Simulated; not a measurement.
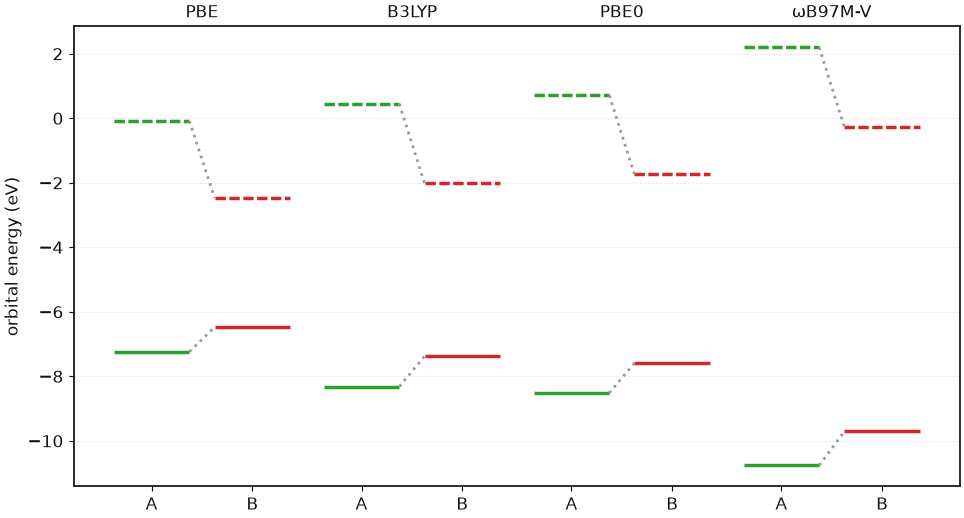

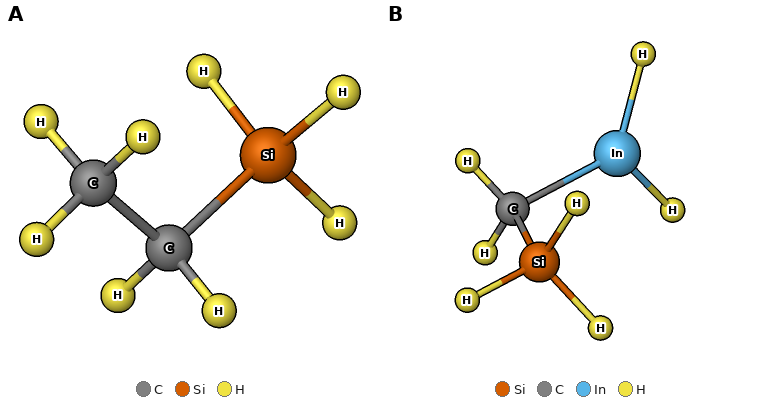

One change: A, C₂H₈Si (SMILES CC[SiH3]), becomes B, CH₇InSi (SMILES [SiH3][CH2][InH2]). CH₃ on C is replaced by InH₂. HOMO (solid) and LUMO (dashed) computed in def2-TZVPP at PBE0-D4/def2-TZVP geometries, both minima by their frequencies, gas phase. Empty levels above zero depend strongly on the basis.

Q: What does the change do to HOMO and LUMO?

A: PBE: the HOMO rises by 0.76 eV, the LUMO falls by 2.39 eV, and the separation goes from 7.15 to 4.00 eV. B3LYP: the HOMO rises by 0.94 eV, the LUMO falls by 2.46 eV, and the separation goes from 8.76 to 5.36 eV. PBE0: the HOMO rises by 0.93 eV, the LUMO falls by 2.45 eV, and the separation goes from 9.22 to 5.85 eV. ωB97M-V: the HOMO rises by 1.05 eV, the LUMO falls by 2.48 eV, and the separation goes from 12.96 to 9.43 eV.

Q: Do the functionals agree on the effect?

A: They agree on the direction for both levels; the HOMO shift lies between 0.76 and 1.05 eV and the LUMO shift between −2.48 and −2.39 eV, while the separations themselves differ by up to 5.8 eV between functionals.

Known limits of this run: core potentials past krypton; spin-orbit coupling is left out, and with In it can shift these values.
